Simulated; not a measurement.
# Free-standing triangular Mn monolayer, spacing 3.048 A: how its atoms lie

Free-standing triangular Mn monolayer, spacing 3.048 A; a = 3.048 Å in the plane. The atoms were relaxed with LDA.

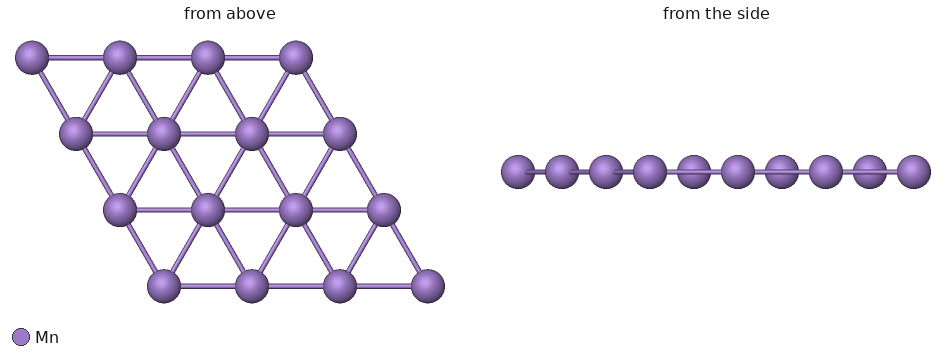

All atoms lie in one plane. Each Mn has six Mn neighbours, 3.05 Å away.

Run time: 1.6 s on 4 threads of Arm Neoverse V2, shared host (relaxation of atoms, LDA, spin-polarised, Mn, 1 atom, k-mesh 12×12×1, cutoff 420 eV).
